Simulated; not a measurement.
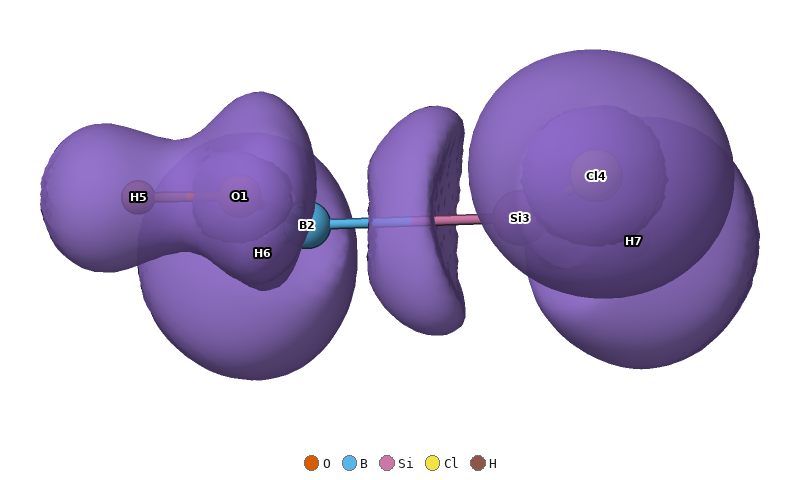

The picture shows: BClH₃OSi (SMILES OB[SiH+]Cl) (charge +1). Isosurface of the ELF at 0.75 (purple), seen from one side. Core shells and regions of very low density are left out.

Level of theory: RKS PBE-D4/def2-SVP.

```xyz
7

O    -0.1029   -1.5752   -0.2593
B    -0.4407   -0.3506   -0.6431
Si    0.3672    1.1064    0.6049
Cl    1.5379    0.5410    2.1329
H    -0.4490   -2.3171   -0.8026
H    -1.1238   -0.0009   -1.5791
H     0.2113    2.5965    0.5463
```

Question: Identify the bonds, lone pairs and shells in this picture.

Answer: The ELF exceeds this value in one region between bonded B–Si atoms (shared pairs), two regions around hydrogen nuclei, one region on Cl in which the atom's valence shell and bonds are merged and one joined region spread over several atoms (H, O), in which their bonds and any lone pairs are merged.

Values along some short contacts:
B–O (1.33 Å): the ELF peaks at about 0.90 between the atoms (a polar covalent bond). Si–Cl (2.01 Å): the ELF peaks at about 0.85 between the atoms: a polar covalent bond.

Run time: the PBE-D4/def2-SVP relaxation behind this (7 atoms in its input) took 22 s on one thread (processor not recorded). Command: `dft run input.yaml --threads 1 --pin off --max-ram 2048MiB --backend cpu --events-out ev --progress --plain --runs-dir out`. The program was a development build.
